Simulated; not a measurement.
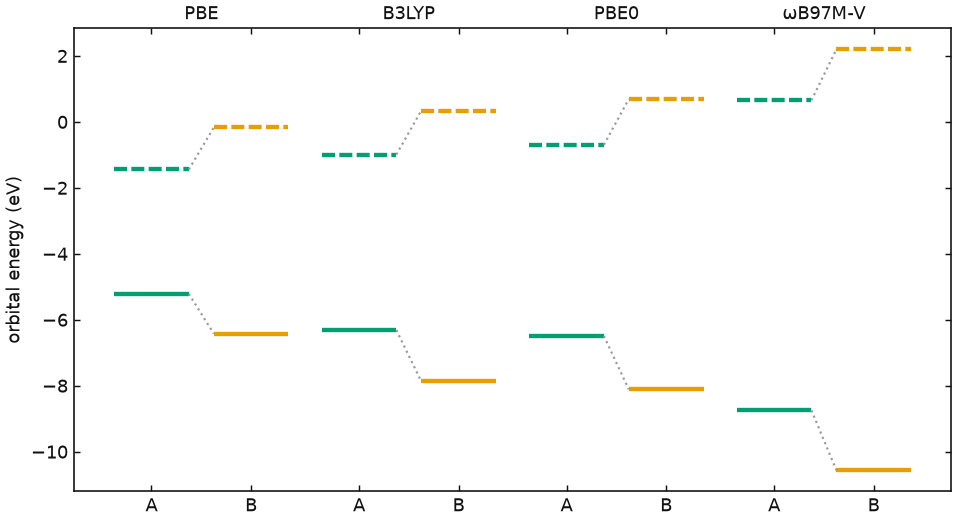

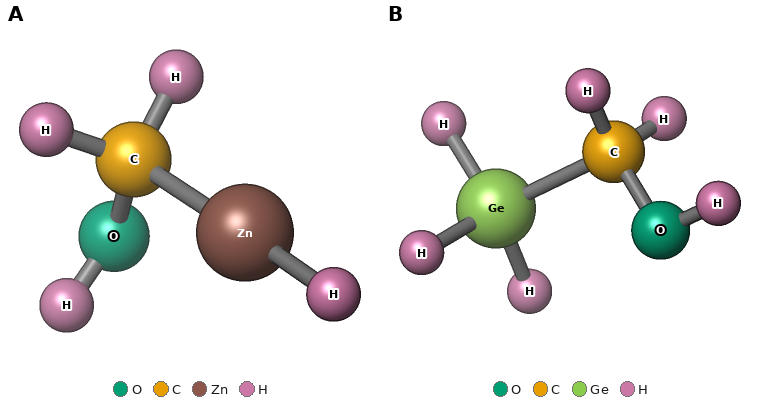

One change: A, CH₄OZn (SMILES O[CH2][ZnH]), becomes B, CH₆GeO (SMILES O[CH2][GeH3]). ZnH on C is replaced by GeH₃. HOMO (solid) and LUMO (dashed) computed in def2-TZVPP at PBE0-D4/def2-TZVP geometries, both minima by their frequencies, gas phase. Empty levels above zero depend strongly on the basis.

> What does the change do to HOMO and LUMO?

PBE: the HOMO falls by 1.21 eV, the LUMO rises by 1.27 eV, and the separation goes from 3.77 to 6.25 eV. B3LYP: the HOMO falls by 1.56 eV, the LUMO rises by 1.33 eV, and the separation goes from 5.32 to 8.22 eV. PBE0: the HOMO falls by 1.62 eV, the LUMO rises by 1.39 eV, and the separation goes from 5.80 to 8.81 eV. ωB97M-V: the HOMO falls by 1.81 eV, the LUMO rises by 1.54 eV, and the separation goes from 9.40 to 12.76 eV.

> Do the functionals agree on the effect?

They agree on the direction for both levels; the HOMO shift lies between −1.81 and −1.21 eV and the LUMO shift between 1.27 and 1.54 eV, while the separations themselves differ by up to 6.5 eV between functionals.
